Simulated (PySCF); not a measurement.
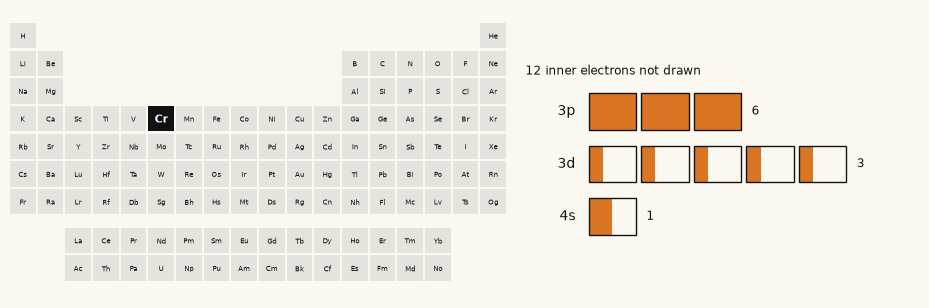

Left, the place of chromium in the periodic table; right, the outer shells of the nominal configuration: a box for each of the 2l + 1 orbitals, shaded by the share of the shell that is filled, with the electron count at the right.

# Run report: Cr²⁺, atomic calculation

- system: Cr²⁺, configuration 1s2 2s2 2p6 3s2 3p6 3d3 4s1, multiplicity 5.
- method: unrestricted BHandHLYP, aug-cc-pVDZ-DK, spin-free X2C-1e, Gaussian nucleus (PySCF)

### The program's output (extracts)
```
damping factor = 0
level_shift factor = 0
DIIS = <class 'pyscf.scf.diis.CDIIS'>
diis_start_cycle = 1
diis_space = 10
diis_damp = 0
SCF conv_tol = 1e-09
SCF conv_tol_grad = None
number electrons alpha = 13  beta = 9
XC functionals = BHANDHLYP
    A. D. Becke.,  J. Chem. Phys. 98, 1372 (1993)
    Defined through Gaussian implementation.
cycle= 1 E= -1049.66837075988  delta_E= -0.00357  |g|= 0.00994  |ddm|= 0.587
cycle= 2 E= -1049.66840771466  delta_E= -3.7e-05  |g|= 0.00108  |ddm|= 0.0415
cycle= 3 E= -1049.66840837374  delta_E= -6.59e-07  |g|= 0.000146  |ddm|= 0.00542
cycle= 4 E= -1049.66840838257  delta_E= -8.83e-09  |g|= 2.31e-05  |ddm|= 0.000767
cycle= 5 E= -1049.66840838298  delta_E= -4.06e-10  |g|= 1.02e-06  |ddm|= 0.000111
converged SCF energy = -1049.66840838298  <S^2> = 6.0010797  2S+1 = 5.0004318
```

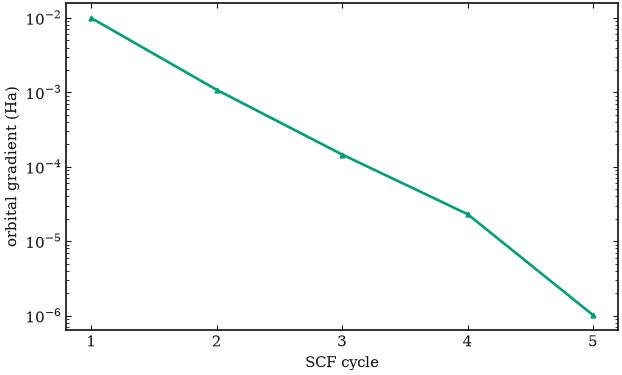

Convergence: orbital gradient against the SCF cycle. The residual falls at every step. It goes from 0.0099 to 1.0×10⁻⁶ in 5 steps.

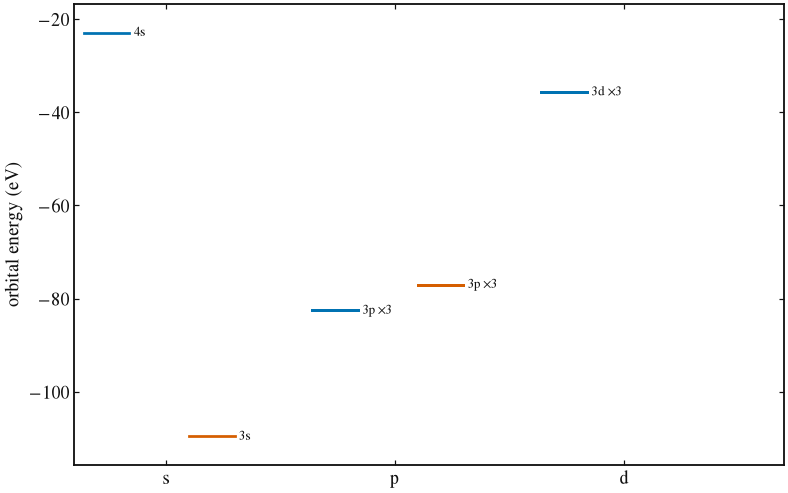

Orbital energies of the mean field, from the top down to −109.6 eV, by angular momentum, α spin at the left of each column and β at the right; ×n counts the orbitals under one label. Empty levels that the record names by l alone aren't drawn. The highest filled orbital is 4s α at −22.9 eV, the lowest empty one d α at −24.0 eV.

### The input
```python
from pyscf import gto, scf, dft, mp, cc
import basis_set_exchange as bse
mol = gto.M(atom="Cr 0 0 0", charge=2, spin=4, symmetry="D2h",
            basis=gto.basis.parse(bse.get_basis("aug-cc-pVDZ-DK", elements=["Cr"], fmt="nwchem", header=False)),
            nucmod="G")
mf = dft.UKS(mol, xc="BHANDHLYP").sfx2c1e()
mf.irrep_nelec = {'Ag': (4, 3), 'B1g': (1, 0), 'B2g': (1, 0), 'B3g': (1, 0), 'B1u': (2, 2), 'B2u': (2, 2), 'B3u': (2, 2)}
mf.kernel()
```

The script is an equivalent of what the driver set up; the driver started from orbitals of its own, so the log can be shorter than this script's would be, and it computed the properties (radii, ⟨L²⟩, response) afterwards. It held the occupations shell by shell, which the script's counts by irreducible representation don't always enforce.

The run was one of a batch that the task file lists, launched with:
```bash
OMP_NUM_THREADS=1 python <driver script> TASK.json OUT
```

### Summary

| quantity | value |
| --- | --- |
| outcome | converged |
| total energy | −1049.6684 hartree |
| ⟨S²⟩ | 6.001 |
| ⟨L²⟩ | 12.01 |
| SCF iterations | 5 |
| hardware | 1 CPU thread, shared host |
| CPU time | 0.95 s (integrals apart) |

### Remarks

The driver held the occupations shell by shell, and empty d levels lie below the filled 4s. The script shown fixes the counts by irreducible representation only, so by itself it can fall to another configuration. This is not the ground configuration of the species.
